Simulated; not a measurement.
# Shell filling in a parabolic well with ω = 0.55 hartree*, with a point charge of +1 at the centre, N = 10 to 17

Which level does each new electron take in a parabolic well with ω = 0.55 hartree*, with a point charge of +1 at the centre, and at which counts is the dot hardest to charge further? Each count tries a few candidate levels and keeps the lowest.

Program: a radial solver, version 2. Model: non-relativistic spin-polarised Kohn-Sham, LDA (Slater exchange, Perdew-Wang correlation), spherically averaged shells. All values are calculated.

## Step 1: The model

- well: a parabolic well with ω = 0.55 hartree*, with a point charge of +1 at the centre
- functional: LDA (Slater exchange, Perdew-Wang correlation)
- levels: named by radial order: 1s, 1p, 1d, 2s, 1f and so on
- units: effective atomic units, hartree* and bohr*
- configuration carried in: 1s2 1p6 2s(up 1, down 0) (N = 9, energy 20.355388)

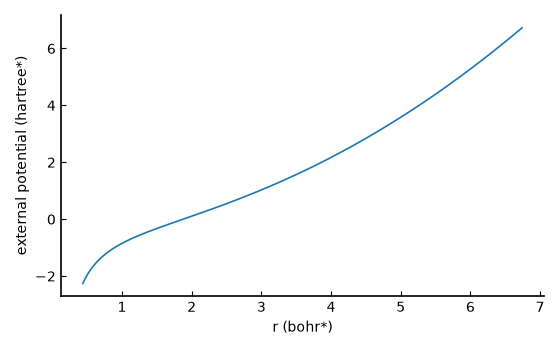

The external potential that the electrons feel.

The runs that follow: Electron number 10; 11 electrons; Electron number 12; 13 electrons; 14 electrons; N = 15; N = 16; 17 electrons.

What does the calculation give? Wanted: closed shells at N; largest addition energy; most unpaired electrons; polarisability at N = 10; configuration at N = 17.

**Answer**, as computed:

| quantity | value |
| --- | --- |
| closed shells at N | 10 |
| largest addition energy | 0.356 hartree* at N = 10 (of N = 10 to 16) |
| most unpaired electrons | 5 at N = 15 |
| polarisability at N = 10 | 27.34 bohr*³ |
| configuration at N = 17 | 1s2 1p6 1d(up 5, down 2) 2s2 |

In words: Shells close at N = 10, and the second difference peaks there. Among the lowest states kept at each count, up to 5 electrons are unpaired (N = 15), since exchange favours parallel spins. The model keeps every shell spherical, so real clusters and dots, which can deform, may order levels otherwise.
